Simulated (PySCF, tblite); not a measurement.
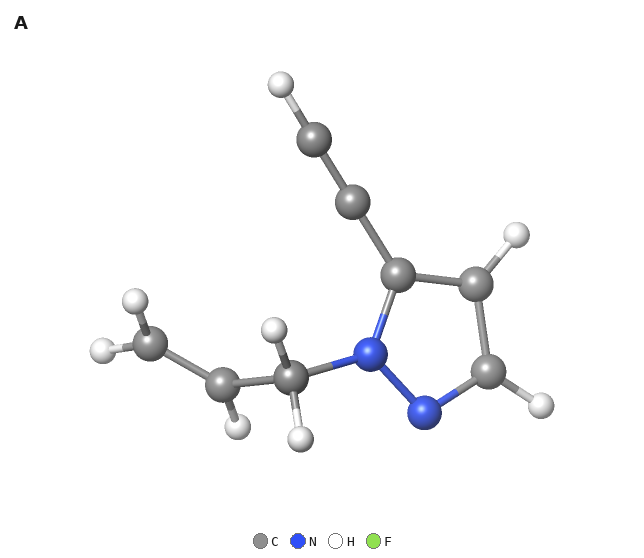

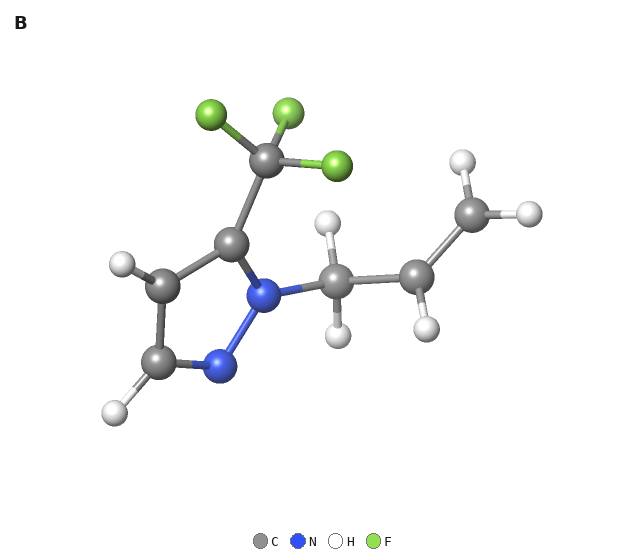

Two related species, optimised with GFN2-xTB; properties computed with PySCF 2.14.0. Both: charge 0, singlet.

Question. What are A and B?

Answer. A is C8H8N2 (C#Cc1ccnn1CC=C), B is C7H7F3N2 (C=CCn1nccc1C(F)(F)F).

Compare them. With PBE0/pcSseg-1: dipole moment (D), HOMO–LUMO gap (eV), HOMO energy (Kohn–Sham orbital) (eV).

```tsv
quantity	A	B
dipole moment (D)	1.80	0.67
HOMO–LUMO gap (eV)	6.16	7.23
HOMO energy (Kohn–Sham orbital) (eV)	−6.85	−7.71
```

Each is one conformer, and GFN2-xTB frequency runs at these geometries show minima.

Run times: of two of the runs behind this (PBE0/pcSseg-1 NMR shielding; inputs of 18 to 19 atoms), the shorter needed 71 s of wall time and the longer 1.8 min, on one thread (processor not recorded).
